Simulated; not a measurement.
# MgB₂/PtO₂/Cd, plane by plane

A film of PtO₂ between MgB₂ and Cd, with empty space beyond the electrodes. The atoms were relaxed with PBE with D3(BJ) dispersion.

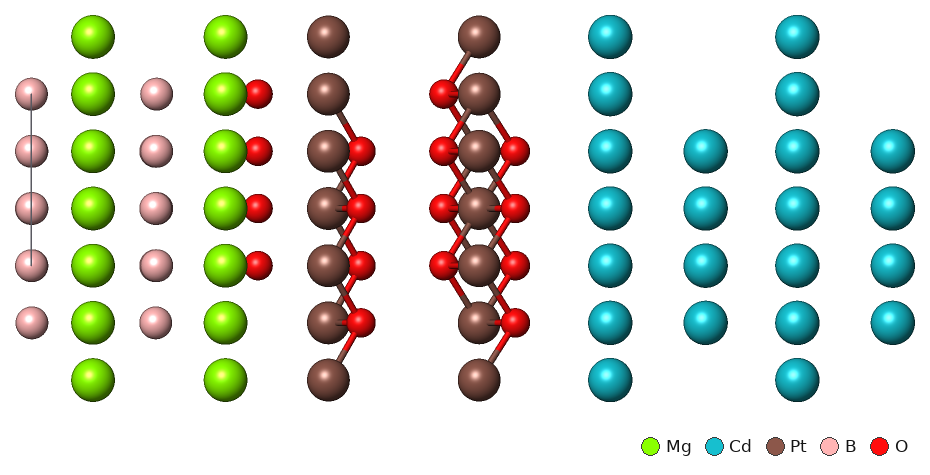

Left to right the picture shows four planes of MgB₂, six planes that each hold Pt or O, and four planes of Cd. From its first to its last plane the PtO₂ film measures 7.02 Å. Next to it the electrodes' nearest planes stand 0.89 Å away on the left and 2.59 Å on the right. To share one net in the plane, the materials are stretched (+) or compressed (−) along the interface: MgB₂ by +1.6 % and Cd by +3.0 %.

| plane | atoms | distance to the next (Å) |
| --- | --- | --- |
| 1 | 2 B | 1.67 |
| 2 | 1 Mg | 1.72 |
| 3 | 2 B | 1.89 |
| 4 | 1 Mg | 0.89 |
| 5 | 1 O | 1.92 |
| 6 | 1 Pt | 0.89 |
| 7 | 1 O | 2.26 |
| 8 | 1 O | 0.96 |
| 9 | 1 Pt | 0.99 |
| 10 | 1 O | 2.59 |
| 11 | 1 Cd | 2.60 |
| 12 | 1 Cd | 2.50 |
| 13 | 1 Cd | 2.60 |
| 14 | 1 Cd |  |

Cost of the run (relaxation of atoms, PBE+D3(BJ), MgCd2B2PtO2, 16 atoms, k-mesh 8×8×1, cutoff 420 eV): 1.8 min of wall time on 4 threads of Arm Neoverse V1, shared host.
